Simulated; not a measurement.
## Electronic structure of GaH₄OSi₂ (SMILES [SiH3][SiH][O][Ga]) (doublet) in real space

Input file:

```
crystal:
  periodic: [false, false, false]
  atoms:
    - {symbol: Ga, position_ang: [1.298483, -1.827867, -1.273668]}
    - {symbol: O, position_ang: [0.988671, -0.743153, 0.181244]}
    - {symbol: Si, position_ang: [-0.536756, 2.087512, 1.038382]}
    - {symbol: Si, position_ang: [0.737037, 0.183649, 1.528972]}
    - {symbol: H, position_ang: [0.091107, 2.970003, 0.002642]}
    - {symbol: H, position_ang: [-0.724330, 2.890568, 2.286096]}
    - {symbol: H, position_ang: [2.053891, 0.553530, 2.154513]}
    - {symbol: H, position_ang: [-1.882665, 1.679188, 0.532316]}
basis:
  gaussian:
    orbitals: def2-TZVPD
magnetization:
  spin_polarized: true
  initial_magnetization: 1
hamiltonian:
  xc: {name: PBE0}
output:
  forces: true
  orbitals: {seedname: orbitals}
```

Command:

```sh
dft run input.yaml --threads 2 --pin off --max-ram 4350MiB --events-out events.jsonl --progress --plain --runs-dir runs
```

Geometry: PBE0-D3(BJ)/pcseg-1.

Theory: isolated molecule in a Gaussian basis; Kohn-Sham density functional theory, functional PBE0.

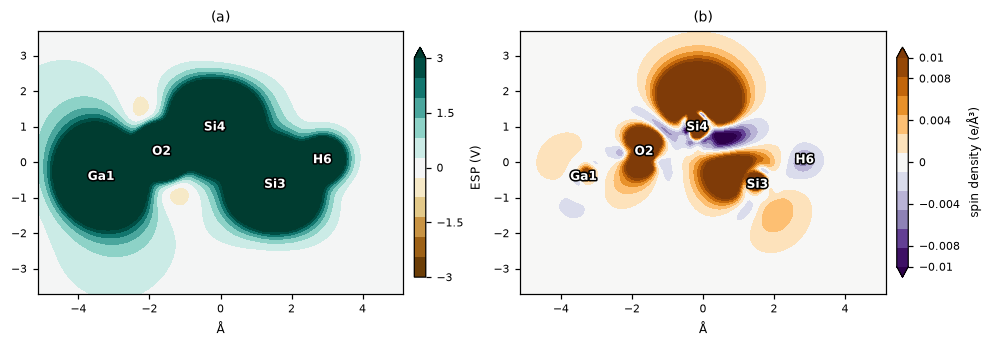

Figure 1. (a) electrostatic potential; (b) spin density on the plane of atoms O2, Si4 and Si3.

Question: What do the fields say about this system?

Answer: The plane passes through Ga, O, Si and H nuclei.
The unpaired spin (1 electron) lies mostly on Si4 (about 0.7), Si3 (about 0.1) and O2 (about 0.1), in electrons by Hirshfeld's partition.
In this plane, outside the dense part of the molecule, the potential is most negative (−0.5 V) near O2.

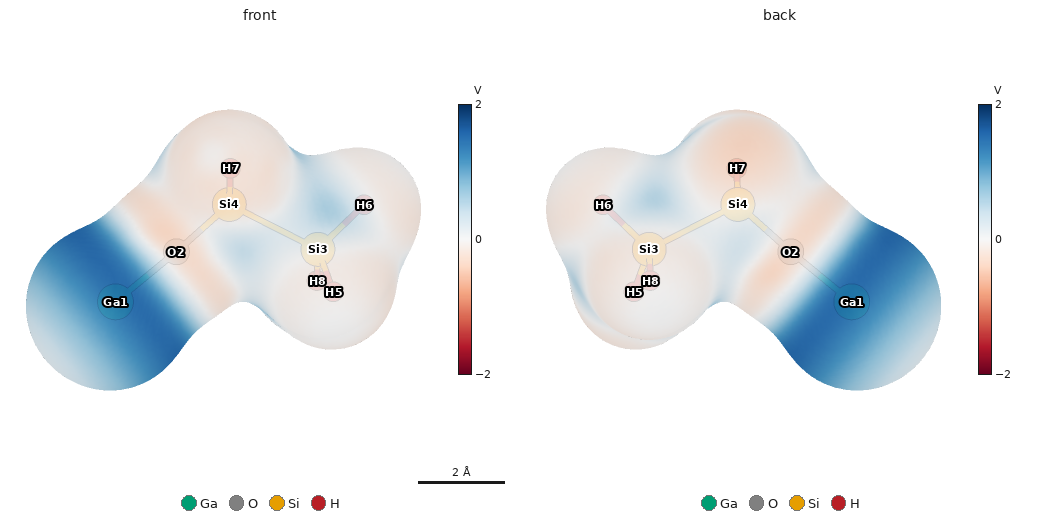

Figure 2. The molecular electrostatic potential painted on the density surface at 0.002 e/bohr³, seen from the front and from behind; the colour scale runs from red (negative) to blue (positive).

Question: Where is the surface potential most negative and most positive?

Answer: The most negative region (about −0.4 V) lies over H7, the most positive (about +1.6 V) over Ga1.

Question: What dipole moment does the calculation give?

Answer: Its dipole moment is 2.14 D.

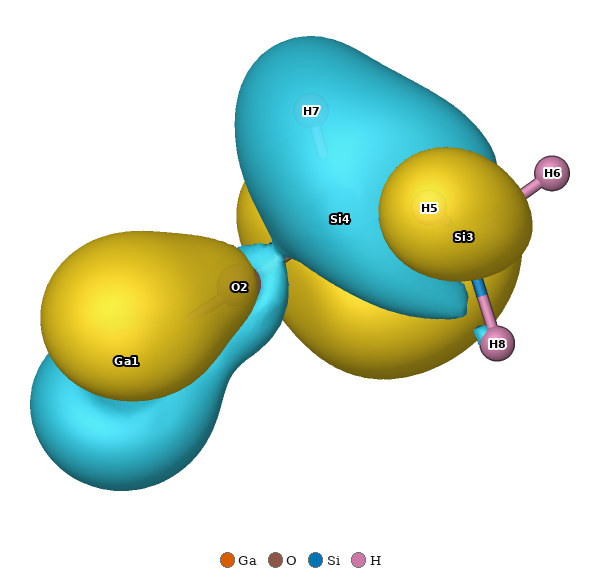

Figure 3. One frontier orbital at ±0.06 Å⁻³ᐟ² (yellow and cyan are the two phases), seen at a tilt.

Question: Which orbital is it: HOMO (β) or LUMO (β)?

Answer: The LUMO (β), at −2.10 eV. It lies mainly on Si4 (about 60 %), Ga1 (about 15 %) and Si3 (about 15 %).

Run time: the run behind this (8 atoms in its input) took 13 s of wall time on 2 threads of Arm Neoverse V2. The host was shared with other jobs. The program was a development build.
